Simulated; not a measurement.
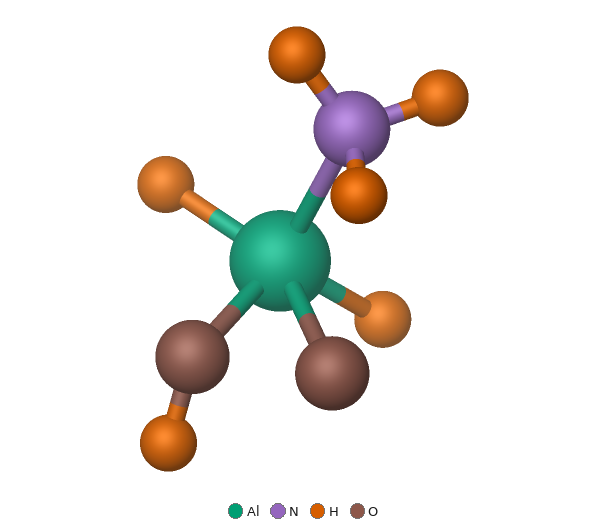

Starting geometry of the run.

Input file:

```yaml
crystal:
  periodic: [false, false, false]
  atoms:
    - {symbol: Al, position_ang: [-0.723369, 0.391360, -0.224144]}
    - {symbol: N, position_ang: [0.176572, -1.368660, 0.172497]}
    - {symbol: H, position_ang: [-1.236711, 0.178136, -1.741603]}
    - {symbol: H, position_ang: [-1.854263, 0.774043, 0.823914]}
    - {symbol: H, position_ang: [0.945341, -0.877294, 0.619133]}
    - {symbol: O, position_ang: [0.887495, 1.009591, 0.989334]}
    - {symbol: O, position_ang: [0.825001, 1.410928, -0.487005]}
    - {symbol: H, position_ang: [-0.286691, -1.942783, 0.866565]}
    - {symbol: H, position_ang: [0.497528, -1.948497, -0.594868]}
    - {symbol: H, position_ang: [0.769098, 2.373177, -0.423723]}
basis:
  gaussian: {orbitals: def2-TZVP}
hamiltonian: {xc: pbe0, dispersion: d4}
relax: {f_tol: 0.005, max_steps: 200}
```

Output (its end):

```
mean field -12271.43867781 eV, -450.9670535298 hartree, gradient 1.0e-5 eV, S^2 0.000000; 1 other end points of the search recorded, 0 dependent functions left out
the calculation of the forces begins
reference -12271.43871058 eV, -450.9670547340 hartree; 21, 21 occupied and 145, 145 virtual orbitals, 1000 factors
Total energy: -12271.56513932 eV, -450.9717009046 hartree
Atom 0 at    -0.385002     0.360829    -0.381921 Å, force     0.000337    -0.000207     0.000251 eV/Å
Atom 1 at     0.083562    -1.530876     0.326570 Å, force    -0.000366    -0.000273    -0.000744 eV/Å
Atom 2 at    -0.529061    -0.005481    -1.926472 Å, force    -0.000143     0.000139     0.000120 eV/Å
Atom 3 at    -1.666840     0.664278     0.527138 Å, force    -0.000222     0.000255    -0.000277 eV/Å
Atom 4 at     0.939706    -1.863842    -0.105508 Å, force    -0.001140     0.000242     0.000740 eV/Å
Atom 5 at     1.144170     1.066027     0.207654 Å, force     0.000959    -0.000307     0.000320 eV/Å
Atom 6 at     0.537685     2.243130    -0.429990 Å, force    -0.000694    -0.000542    -0.000015 eV/Å
Atom 7 at     0.222826    -1.521638     1.331754 Å, force    -0.000217    -0.000164    -0.001316 eV/Å
Atom 8 at    -0.651226    -2.198522     0.117189 Å, force     0.001550     0.000511     0.000920 eV/Å
Atom 9 at     0.304180     2.786097     0.333688 Å, force    -0.000061     0.000345     0.000001 eV/Å
Dipole moment:     0.041624    -0.816107     0.531645 e Å
```

The PBE0-D4/def2-TZVP run behind this (10 atoms in its input) took 39 s of wall time on 4 threads (processor not recorded). The program was a development build.
